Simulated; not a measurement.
## Run report: TmGa₃Hg₃As₂N₄, single-point calculation (part 1 of 2)

The run: single-point calculation of TmGa₃Hg₃As₂N₄ (13 atoms in the cell). Method and program: DFT, PBE, plane waves, PAW, Ueff = 6 eV on Tm f.

The structure was built on a prototype by a generator; it need not be a known phase. The run did not end well. Figures and captions count atoms from 1; the log counts them from 0 in places.

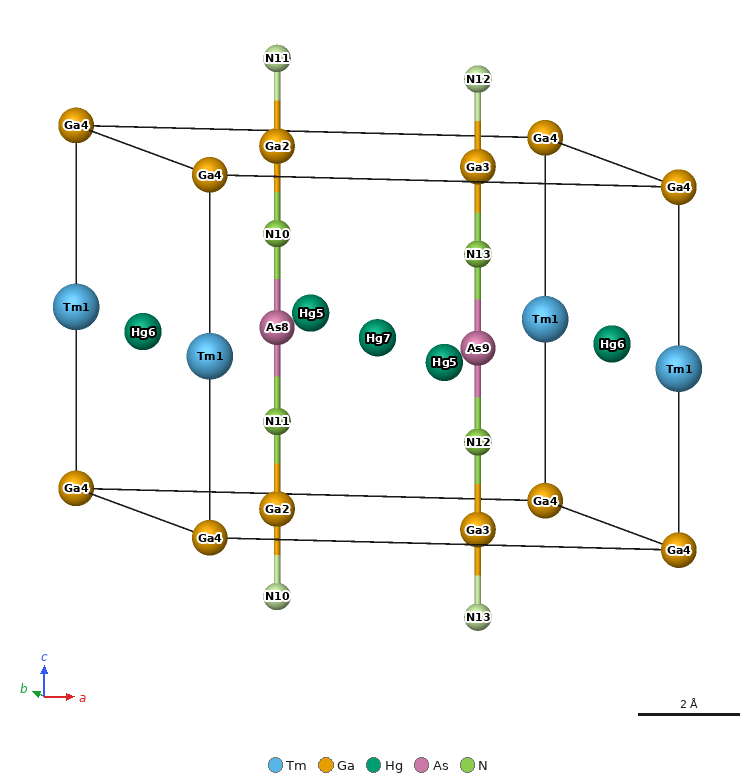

The input geometry (ball-and-stick view of the cell of the calculation, seen slightly off an axis; neighbours outside the cell are drawn fainter; atoms are numbered from 1 in the order of the input).

Input file:
```yaml
crystal:
  lattice:
    - [9.62332817792, 4.099594172737e-09, 0.0]
    - [-4.81166409251, 8.334046668983, 0.0]
    - [0.0, 0.0, 7.2683566779]
  atoms:
    - { symbol: Tm, position: [0.0, 0.0, 0.5], spin: 2.0 }
    - { symbol: Ga, position: [0.3333333333333, 0.6666666666667, 2.49618e-05] }
    - { symbol: Ga, position: [0.6666666666667, 0.3333333333333, -2.49618e-05] }
    - { symbol: Ga, position: [0.0, 0.0, 0.0] }
    - { symbol: Hg, position: [0.5, 0.0, 0.5] }
    - { symbol: Hg, position: [0.0, 0.5, 0.5] }
    - { symbol: Hg, position: [0.5, 0.5, 0.5] }
    - { symbol: As, position: [0.3333333333333, 0.6666666666667, 0.5000432607] }
    - { symbol: As, position: [0.6666666666667, 0.3333333333333, 0.4999567393] }
    - { symbol: "N", position: [0.3333333333333, 0.6666666666667, 0.7588187372] }
    - { symbol: "N", position: [0.3333333333333, 0.6666666666667, 0.2412302414] }
    - { symbol: "N", position: [0.6666666666667, 0.3333333333333, 0.2411812628] }
    - { symbol: "N", position: [0.6666666666667, 0.3333333333333, 0.7587697586] }
basis:
  ecutwfc: 420
  ecutrho_ratio: 4
kpoints:
  mp_grid: { grid: [4, 4, 4] }
hamiltonian:
  xc: pbe
  hubbard: { sites: [{ species: Tm, l: f, u_eff: 6.0 }], double_counting: amf }
scf:
  occupations: { method: gaussian, width: 0.05 }
  mixing: { preconditioner: ldos }
output:
  forces: true
  stress: true
magnetization:
  spin_polarized: true
```

Hardware: 8 threads of Intel Xeon (Granite Rapids), 96 GiB of memory available, shared host.

Launch command:
```bash
dft run input.yaml --threads 8 --pin off --max-ram 14336MiB --backend cpu --events-out ev --progress --plain --runs-dir out
```

What the program printed:
```
Tm: projections on atomic orbitals take those of the free atom [Kr 4d10] 4f13 5s2 5p6 5d0 6s2, of charge +0.00 (hamiltonian.pseudopotentials.projection_atoms); the dataset's partial waves leave at most 2.0e-4 of an orbital's norm unspanned inside its sphere
Ga: projections on atomic orbitals take those of the free atom [Ar] 3d10 4s2 4p1, of charge +0.00 (hamiltonian.pseudopotentials.projection_atoms); the dataset's partial waves leave at most 1.1e-6 of an orbital's norm unspanned inside its sphere
Hg: projections on atomic orbitals take those of the free atom [Kr 4d10 4f14] 5s2 5p6 5d10 6s2, of charge +0.00 (hamiltonian.pseudopotentials.projection_atoms); the dataset's partial waves leave at most 1.0e-4 of an orbital's norm unspanned inside its sphere
As: projections on atomic orbitals take those of the free atom [Ar] 3d10 4s2 4p3, of charge +0.00 (hamiltonian.pseudopotentials.projection_atoms); the dataset's partial waves leave at most 1.7e-6 of an orbital's norm unspanned inside its sphere
N: projections on atomic orbitals take those of the free atom [He] 2s2 2p3, of charge +0.00 (hamiltonian.pseudopotentials.projection_atoms); the dataset's partial waves leave at most 9.3e-9 of an orbital's norm unspanned inside its sphere
Engine: dft, x86_64-unknown-linux-gnu
Pseudopotentials: kind: paw
Pseudopotential: Tm, paw, valence charge 23, recommended cutoff 420 eV (normal), Tm.paw
Pseudopotential: Ga, paw, valence charge 13, recommended cutoff 420 eV (normal), Ga.paw
Pseudopotential: Hg, paw, valence charge 20, recommended cutoff 420 eV (normal), Hg.paw
Pseudopotential: As, paw, valence charge 15, recommended cutoff 420 eV (normal), As.paw
Pseudopotential: N, paw, valence charge 5, recommended cutoff 420 eV (normal), N.paw
Functional definition: PBE
  parameter kappa = 0.804
  parameter beta = 0.06672455060314922
  exchange = pbe_x(kappa = kappa, mu = beta*pi^2/3)
  correlation = pbe_c(beta = beta)
Crystal: 13 atoms, lattice volume = 582.931 Å³
Basis set: ecut = 420 eV, 11323 PW (Γ), exchange–correlation on 144×144×100 points (8 copies of the dense FFT grid, shifted against one another)
Bands: 105, of which v1, the nominal top of the filled ones, is band 86 counted from 1 (85 counted from 0)
Symmetry: 12 space group operations
Space group: P-3m1 (ITA 164), of the structure as read, at distance tolerance 8.4e-5 Å
Magnetic group: BNS 164.85 (UNI 1315), of the structure as read, at distance tolerance 8.4e-5 Å
k-points: 13 of 64
Non-local potential: Tm, projectors of the file, l = 0: 3, l = 1: 2, l = 2: 2, l = 3: 3
Non-local potential: Ga, projectors of the file, l = 0: 2, l = 1: 2, l = 2: 3, l = 3: 1
Non-local potential: Hg, projectors of the file, l = 0: 3, l = 1: 2, l = 2: 2, l = 3: 1
Non-local potential: As, projectors of the file, l = 0: 2, l = 1: 2, l = 2: 3, l = 3: 1
Non-local potential: N, projectors of the file, l = 0: 2, l = 1: 2, l = 2: 1
PAW form: soft (Blöchl's): semilocal exchange-correlation on the pseudo side does not see the compensation charge
PAW one-centre angular grid: Tm, 590 points (default); XC on 64 Gauss nodes
PAW one-centre angular grid: Ga, 590 points (default); XC on 64 Gauss nodes
PAW one-centre angular grid: Hg, 590 points (default); XC on 64 Gauss nodes
PAW one-centre angular grid: As, 590 points (default); XC on 64 Gauss nodes
PAW one-centre angular grid: N, 110 points (default); XC on 64 Gauss nodes
Starting moments: Σ|m| = 2 μB on 1 of 13 sites
Initial wavefunctions: pseudopotential atomic-orbital guess
Functional: x = pbe(κ = 0.804, μ = 0.2195149727645171), c = pbe(β = 0.06672455060314922)
spin=Collinear: LDOS preconditioning applied to the charge; magnetization (m = ρ↑ − ρ↓) channel mixes plain (no charge-response kernel on spin).
SCF iter   1: F=—  HF=-76968.158267 eV  |F-HF|=—  |Δ(HF+E_count)|=         —  Δρ=8.76e-2 (↑5.12e-2 ↓8.76e-2)  dr2=3.46e2  dr2_m=5.58e0  M=3.381 μB ∫|m|=3.464 μB  β_m=1.00  ethr=3.10e-3  ⟨swp⟩=5.8  Hψ=10772  notcnv=0  defer=23
SCF iter   2: F=—  HF=-76959.034215 eV  |F-HF|=—  |Δ(HF+E_count)|=    9.12e0  Δρ=5.38e-2 (↑5.38e-2 ↓4.76e-2)  dr2=2.17e2  dr2_m=6.40e-1  M=4.772 μB ∫|m|=4.923 μB  β_m=1.00  ethr=3.10e-3  ⟨swp⟩=3.5  Hψ=6597  notcnv=0  defer=284
SCF iter   3: F=—  HF=-76944.701837 eV  |F-HF|=—  |Δ(HF+E_count)|=    1.43e1  Δρ=4.37e-2 (↑3.48e-2 ↓4.37e-2)  dr2=5.98e1  dr2_m=5.25e-1  M=1.516 μB ∫|m|=1.740 μB  β_m=0.30  ethr=3.10e-3  ⟨swp⟩=3.0  Hψ=7151  notcnv=0  defer=303
SCF iter   4: F=—  HF=-76945.132590 eV  |F-HF|=—  |Δ(HF+E_count)|=   4.31e-1  Δρ=4.15e-2 (↑3.63e-2 ↓4.15e-2)  dr2=5.51e1  dr2_m=3.15e-1  M=1.024 μB ∫|m|=1.325 μB  β_m=0.30  ethr=3.10e-3  ⟨swp⟩=2.0  Hψ=5306  notcnv=0  defer=302
SCF iter   5: F=—  HF=-76944.923822 eV  |F-HF|=—  |Δ(HF+E_count)|=   2.09e-1  Δρ=4.04e-2 (↑3.76e-2 ↓4.04e-2)  dr2=5.22e1  dr2_m=1.83e-1  M=0.953 μB ∫|m|=1.165 μB  β_m=0.30  ethr=3.10e-3  ⟨swp⟩=2.0  Hψ=4516  notcnv=0  defer=307
SCF iter   6: F=—  HF=-76944.261064 eV  |F-HF|=—  |Δ(HF+E_count)|=   6.63e-1  Δρ=3.89e-2 (↑3.74e-2 ↓3.89e-2)  dr2=4.85e1  dr2_m=1.08e-1  M=0.790 μB ∫|m|=0.981 μB  β_m=0.30  ethr=3.10e-3  ⟨swp⟩=2.2  Hψ=3539  notcnv=0  defer=306
SCF iter   7: F=—  HF=-76940.005241 eV  |F-HF|=—  |Δ(HF+E_count)|=    4.26e0  Δρ=3.62e-2 (↑3.51e-2 ↓3.62e-2)  dr2=4.15e1  dr2_m=7.34e-2  M=0.597 μB ∫|m|=0.709 μB  β_m=0.30  ethr=3.10e-3  ⟨swp⟩=2.0  Hψ=4112  notcnv=0  defer=306
SCF iter   8: F=—  HF=-76939.000574 eV  |F-HF|=—  |Δ(HF+E_count)|=    1.00e0  Δρ=3.44e-2 (↑3.38e-2 ↓3.44e-2)  dr2=3.66e1  dr2_m=5.62e-2  M=0.318 μB ∫|m|=0.426 μB  β_m=0.30  ethr=3.10e-3  ⟨swp⟩=2.0  Hψ=3364  notcnv=0  defer=294
SCF iter   9: F=—  HF=-76935.241959 eV  |F-HF|=—  |Δ(HF+E_count)|=    3.76e0  Δρ=3.09e-2 (↑3.05e-2 ↓3.09e-2)  dr2=2.97e1  dr2_m=3.28e-2  M=0.248 μB ∫|m|=0.327 μB  β_m=0.30  ethr=3.10e-3  ⟨swp⟩=2.7  Hψ=4566  notcnv=0  defer=308
SCF iter  10: F=—  HF=-76925.533265 eV  |F-HF|=—  |Δ(HF+E_count)|=    9.71e0  Δρ=2.21e-2 (↑2.21e-2 ↓2.13e-2)  dr2=1.69e1  dr2_m=3.45e-2  M=0.682 μB ∫|m|=0.720 μB  β_m=0.30  ethr=3.10e-3  ⟨swp⟩=4.1  Hψ=6670  notcnv=0  defer=330
SCF iter  11: F=—  HF=-76947.799403 eV  |F-HF|=—  |Δ(HF+E_count)|=    2.23e1  Δρ=3.50e-1 (↑3.49e-1 ↓3.50e-1)  dr2=2.53e3  dr2_m=1.27e-2  M=0.093 μB ∫|m|=0.155 μB  β_m=0.30  ethr=3.10e-3  ⟨swp⟩=7.7  Hψ=8454  notcnv=0  defer=221
SCF iter  12: F=—  HF=-76944.124330 eV  |F-HF|=—  |Δ(HF+E_count)|=    3.68e0  Δρ=3.80e-2 (↑3.80e-2 ↓3.73e-2)  dr2=3.37e1  dr2_m=5.01e-3  M=0.231 μB ∫|m|=0.253 μB  β_m=0.30  ethr=3.10e-3  ⟨swp⟩=3.9  Hψ=7299  notcnv=0  defer=326
SCF iter  13: F=—  HF=-76937.298917 eV  |F-HF|=—  |Δ(HF+E_count)|=    6.83e0  Δρ=2.45e-2 (↑2.45e-2 ↓2.39e-2)  dr2=1.36e1  dr2_m=4.65e-3  M=0.011 μB ∫|m|=0.045 μB  β_m=0.30  ethr=3.10e-3  ⟨swp⟩=4.3  Hψ=6026  notcnv=0  defer=336
SCF iter  14: F=—  HF=-76935.710177 eV  |F-HF|=—  |Δ(HF+E_count)|=    1.59e0  Δρ=2.08e-2 (↑2.08e-2 ↓2.05e-2)  dr2=8.60e0  dr2_m=2.03e-3  M=0.054 μB ∫|m|=0.071 μB  β_m=0.30  ethr=3.10e-3  ⟨swp⟩=2.2  Hψ=5323  notcnv=0  defer=332
Mixer restart at iter 14: flushing history
spin-set hold released at iteration 14 (site moments contracting): the magnetisation degrees of freedom join the quasi-Newton model from the next iteration; the mixer history was flushed
SCF iter  15: F=—  HF=-76945.884225 eV  |F-HF|=—  |Δ(HF+E_count)|=    1.02e1  Δρ=2.96e-1 (↑2.84e-1 ↓2.96e-1)  dr2=1.78e3  dr2_m=1.75e-1  M=0.269 μB ∫|m|=0.283 μB  β_m=0.04  ethr=3.10e-3  ⟨swp⟩=5.3  Hψ=6167  notcnv=1  defer=322  recentre
SCF iter  16: F=—  HF=-76935.631950 eV  |F-HF|=—  |Δ(HF+E_count)|=    1.03e1  Δρ=2.04e-2 (↑2.02e-2 ↓2.04e-2)  dr2=8.27e0  dr2_m=1.80e-3  M=0.053 μB ∫|m|=0.088 μB  β_m=0.01  ethr=3.10e-3  ⟨swp⟩=4.6  Hψ=5857  notcnv=0  defer=152
SCF iter  17: F=—  HF=-76935.405036 eV  |F-HF|=—  |Δ(HF+E_count)|=   2.27e-1  Δρ=1.76e-2 (↑1.69e-2 ↓1.76e-2)  dr2=6.06e0  dr2_m=2.52e-3  M=0.052 μB ∫|m|=0.108 μB  β_m=0.01  ethr=3.10e-3  ⟨swp⟩=1.6  Hψ=3532  notcnv=0  defer=151
SCF iter  18: F=—  HF=-76935.310370 eV  |F-HF|=—  |Δ(HF+E_count)|=   9.47e-2  Δρ=1.89e-2 (↑1.89e-2 ↓1.27e-2)  dr2=4.55e0  dr2_m=5.66e-2  M=-0.076 μB ∫|m|=0.224 μB  β_m=0.02  ethr=3.10e-3  ⟨swp⟩=1.9  Hψ=3046  notcnv=0  defer=151
SCF iter  19: F=—  HF=-76936.781607 eV  |F-HF|=—  |Δ(HF+E_count)|=    1.47e0  Δρ=1.43e-1 (↑1.42e-1 ↓1.43e-1)  dr2=4.27e2  dr2_m=2.86e-3  M=0.128 μB ∫|m|=0.154 μB  β_m=0.00  ethr=2.64e-3  ⟨swp⟩=2.3  Hψ=4102  notcnv=0  defer=191  recentre
SCF iter  20: F=—  HF=-76935.441553 eV  |F-HF|=—  |Δ(HF+E_count)|=    1.34e0  Δρ=3.64e-2 (↑3.64e-2 ↓2.56e-2)  dr2=2.00e1  dr2_m=1.60e-1  M=-0.159 μB ∫|m|=0.323 μB  β_m=0.00  ethr=2.64e-3  ⟨swp⟩=1.3  Hψ=2665  notcnv=0  defer=189
SCF iter  21: F=—  HF=-76935.920783 eV  |F-HF|=—  |Δ(HF+E_count)|=   4.79e-1  Δρ=1.02e-1 (↑1.02e-1 ↓5.43e-2)  dr2=1.30e2  dr2_m=3.07e0  M=-0.697 μB ∫|m|=1.292 μB  β_m=0.00  ethr=2.64e-3  ⟨swp⟩=1.5  Hψ=3478  notcnv=0  defer=154  recentre
SCF iter  22: F=—  HF=-76936.115800 eV  |F-HF|=—  |Δ(HF+E_count)|=   1.95e-1  Δρ=1.12e-1 (↑1.12e-1 ↓8.53e-2)  dr2=2.06e2  dr2_m=9.93e-1  M=-0.177 μB ∫|m|=0.940 μB  β_m=0.01  ethr=2.64e-3  ⟨swp⟩=1.2  Hψ=2600  notcnv=0  defer=156
SCF iter  23: F=—  HF=-76937.858943 eV  |F-HF|=—  |Δ(HF+E_count)|=    1.74e0  Δρ=1.85e-1 (↑1.85e-1 ↓1.62e-1)  dr2=6.37e2  dr2_m=7.36e-1  M=-0.440 μB ∫|m|=0.597 μB  β_m=0.01  ethr=2.64e-3  ⟨swp⟩=2.1  Hψ=3455  notcnv=0  defer=156  recentre
SCF iter  24: F=—  HF=-76935.526357 eV  |F-HF|=—  |Δ(HF+E_count)|=    2.33e0  Δρ=5.02e-2 (↑5.02e-2 ↓3.30e-2)  dr2=3.65e1  dr2_m=4.07e-1  M=-0.271 μB ∫|m|=0.473 μB  β_m=0.00  ethr=2.64e-3  ⟨swp⟩=1.6  Hψ=3610  notcnv=0  defer=155
SCF iter  25: F=—  HF=-76935.569104 eV  |F-HF|=—  |Δ(HF+E_count)|=   4.27e-2  Δρ=5.81e-2 (↑5.81e-2 ↓4.21e-2)  dr2=5.26e1  dr2_m=3.63e-1  M=-0.187 μB ∫|m|=0.520 μB  β_m=0.00  ethr=2.64e-3  ⟨swp⟩=1.6  Hψ=2715  notcnv=0  defer=155
SCF iter  26: F=—  HF=-76935.502850 eV  |F-HF|=—  |Δ(HF+E_count)|=   6.63e-2  Δρ=1.61e-2 (↑1.61e-2 ↓1.47e-2)  dr2=4.37e0  dr2_m=4.76e-3  M=0.050 μB ∫|m|=0.160 μB  β_m=0.00  ethr=2.64e-3  ⟨swp⟩=2.0  Hψ=3393  notcnv=0  defer=155
SCF iter  27: F=—  HF=-76935.721208 eV  |F-HF|=—  |Δ(HF+E_count)|=   2.18e-1  Δρ=1.36e-2 (↑1.36e-2 ↓6.80e-3)  dr2=1.61e0  dr2_m=1.04e-1  M=-0.115 μB ∫|m|=0.278 μB  β_m=0.00  ethr=2.54e-3  ⟨swp⟩=2.0  Hψ=4110  notcnv=0  defer=162
SCF iter  28: F=—  HF=-76936.275110 eV  |F-HF|=—  |Δ(HF+E_count)|=   5.54e-1  Δρ=1.16e-2 (↑1.16e-2 ↓1.13e-2)  dr2=6.45e-1  dr2_m=4.78e-1  M=-0.358 μB ∫|m|=0.438 μB  β_m=0.01  ethr=9.35e-4  ⟨swp⟩=3.1  Hψ=4743  notcnv=0  defer=236
SCF iter  29: F=—  HF=-76936.606771 eV  |F-HF|=—  |Δ(HF+E_count)|=   3.32e-1  Δρ=1.80e-2 (↑1.80e-2 ↓1.61e-2)  dr2=8.47e-1  dr2_m=1.28e0  M=-0.615 μB ∫|m|=0.663 μB  β_m=0.04  ethr=3.75e-4  ⟨swp⟩=3.0  Hψ=5036  notcnv=0  defer=300
SCF iter  30: F=—  HF=-76936.498397 eV  |F-HF|=—  |Δ(HF+E_count)|=   1.08e-1  Δρ=7.36e-2 (↑7.36e-2 ↓1.24e-2)  dr2=3.77e1  dr2_m=5.58e0  M=-1.318 μB ∫|m|=1.370 μB  β_m=0.06  ethr=3.75e-4  ⟨swp⟩=3.3  Hψ=3778  notcnv=0  defer=320  recentre
SCF iter  31: F=—  HF=-76938.157816 eV  |F-HF|=—  |Δ(HF+E_count)|=    1.66e0  Δρ=1.70e-1 (↑1.70e-1 ↓1.58e-1)  dr2=5.58e2  dr2_m=2.02e-1  M=-0.211 μB ∫|m|=0.291 μB  β_m=0.01  ethr=3.75e-4  ⟨swp⟩=3.0  Hψ=3910  notcnv=0  defer=299
SCF iter  32: F=—  HF=-76936.606503 eV  |F-HF|=—  |Δ(HF+E_count)|=    1.55e0  Δρ=3.55e-2 (↑3.55e-2 ↓9.29e-3)  dr2=8.81e0  dr2_m=1.25e0  M=-0.582 μB ∫|m|=0.655 μB  β_m=0.03  ethr=3.75e-4  ⟨swp⟩=3.4  Hψ=4878  notcnv=0  defer=238
SCF iter  33: F=—  HF=-76936.589711 eV  |F-HF|=—  |Δ(HF+E_count)|=   1.68e-2  Δρ=4.33e-2 (↑4.33e-2 ↓2.82e-2)  dr2=2.79e1  dr2_m=3.21e-1  M=-0.291 μB ∫|m|=0.360 μB  β_m=0.05  ethr=3.75e-4  ⟨swp⟩=1.7  Hψ=3370  notcnv=0  defer=238
SCF iter  34: F=—  HF=-76936.428714 eV  |F-HF|=—  |Δ(HF+E_count)|=   1.61e-1  Δρ=4.11e-2 (↑3.07e-2 ↓4.11e-2)  dr2=2.80e1  dr2_m=1.55e-1  M=0.231 μB ∫|m|=0.254 μB  β_m=0.04  ethr=3.75e-4  ⟨swp⟩=2.6  Hψ=3791  notcnv=0  defer=245
SCF iter  35: F=—  HF=-76936.543095 eV  |F-HF|=—  |Δ(HF+E_count)|=   1.14e-1  Δρ=3.26e-2 (↑1.73e-2 ↓3.26e-2)  dr2=1.34e1  dr2_m=3.63e-1  M=0.357 μB ∫|m|=0.391 μB  β_m=0.04  ethr=3.75e-4  ⟨swp⟩=2.7  Hψ=3639  notcnv=0  defer=245
SCF iter  36: F=—  HF=-76936.702377 eV  |F-HF|=—  |Δ(HF+E_count)|=   1.59e-1  Δρ=6.85e-2 (↑6.85e-2 ↓2.94e-2)  dr2=5.16e1  dr2_m=2.24e0  M=-0.831 μB ∫|m|=0.936 μB  β_m=0.02  ethr=3.75e-4  ⟨swp⟩=2.6  Hψ=3261  notcnv=0  defer=283  recentre
SCF iter  37: F=—  HF=-76936.625653 eV  |F-HF|=—  |Δ(HF+E_count)|=   7.67e-2  Δρ=2.74e-2 (↑6.09e-3 ↓2.74e-2)  dr2=3.82e0  dr2_m=1.15e0  M=0.479 μB ∫|m|=0.592 μB  β_m=0.15  ethr=3.75e-4  ⟨swp⟩=2.2  Hψ=4017  notcnv=0  defer=273
SCF iter  38: F=—  HF=-76937.585268 eV  |F-HF|=—  |Δ(HF+E_count)|=   9.60e-1  Δρ=1.34e-1 (↑1.34e-1 ↓4.28e-2)  dr2=1.66e2  dr2_m=1.17e1  M=-1.392 μB ∫|m|=2.427 μB  β_m=0.05  ethr=3.75e-4  ⟨swp⟩=2.1  Hψ=4943  notcnv=0  defer=273  recentre
SCF iter  39: F=—  HF=-76937.417096 eV  |F-HF|=—  |Δ(HF+E_count)|=   1.68e-1  Δρ=5.93e-2 (↑5.93e-2 ↓2.99e-2)  dr2=4.32e1  dr2_m=1.69e0  M=-0.598 μB ∫|m|=0.960 μB  β_m=0.15  ethr=3.75e-4  ⟨swp⟩=2.9  Hψ=4001  notcnv=0  defer=242
SCF iter  40: F=—  HF=-76938.978376 eV  |F-HF|=—  |Δ(HF+E_count)|=    1.56e0  Δρ=1.64e-1 (↑1.64e-1 ↓1.10e-1)  dr2=3.93e2  dr2_m=4.29e0  M=-1.008 μB ∫|m|=1.342 μB  β_m=0.06  ethr=3.75e-4  ⟨swp⟩=3.0  Hψ=4050  notcnv=0  defer=245  recentre
SCF iter  41: F=—  HF=-76937.945910 eV  |F-HF|=—  |Δ(HF+E_count)|=    1.03e0  Δρ=7.59e-2 (↑7.59e-2 ↓3.10e-2)  dr2=6.23e1  dr2_m=3.29e0  M=-0.965 μB ∫|m|=1.185 μB  β_m=0.09  ethr=3.75e-4  ⟨swp⟩=3.0  Hψ=3626  notcnv=0  defer=246
SCF iter  42: F=—  HF=-76937.251127 eV  |F-HF|=—  |Δ(HF+E_count)|=   6.95e-1  Δρ=1.09e-1 (↑1.09e-1 ↓3.24e-2)  dr2=1.05e2  dr2_m=8.80e0  M=-1.376 μB ∫|m|=1.862 μB  β_m=0.12  ethr=3.75e-4  ⟨swp⟩=2.6  Hψ=3953  notcnv=0  defer=238
SCF iter  43: F=—  HF=-76937.124708 eV  |F-HF|=—  |Δ(HF+E_count)|=   1.26e-1  Δρ=8.93e-2 (↑8.93e-2 ↓6.06e-2)  dr2=1.18e2  dr2_m=1.84e0  M=-0.468 μB ∫|m|=1.065 μB  β_m=0.07  ethr=3.75e-4  ⟨swp⟩=3.0  Hψ=5211  notcnv=0  defer=250
SCF iter  44: F=—  HF=-76937.523650 eV  |F-HF|=—  |Δ(HF+E_count)|=   3.99e-1  Δρ=8.17e-2 (↑8.17e-2 ↓3.00e-2)  dr2=6.73e1  dr2_m=4.17e0  M=-0.962 μB ∫|m|=1.424 μB  β_m=0.17  ethr=3.75e-4  ⟨swp⟩=2.5  Hψ=3512  notcnv=0  defer=247
SCF iter  45: F=—  HF=-76938.191703 eV  |F-HF|=—  |Δ(HF+E_count)|=   6.68e-1  Δρ=1.22e-1 (↑1.22e-1 ↓7.72e-2)  dr2=2.10e2  dr2_m=2.80e0  M=-0.102 μB ∫|m|=1.927 μB  β_m=0.08  ethr=3.75e-4  ⟨swp⟩=4.9  Hψ=5522  notcnv=0  defer=301  recentre
```

Time and hardware: the run behind this (13 atoms in its input) was stopped at its time limit after 61 s of wall time on 8 threads of Intel Xeon 6975P-C (Granite Rapids). The machine was shared, so the time is rough. The program was a development build.
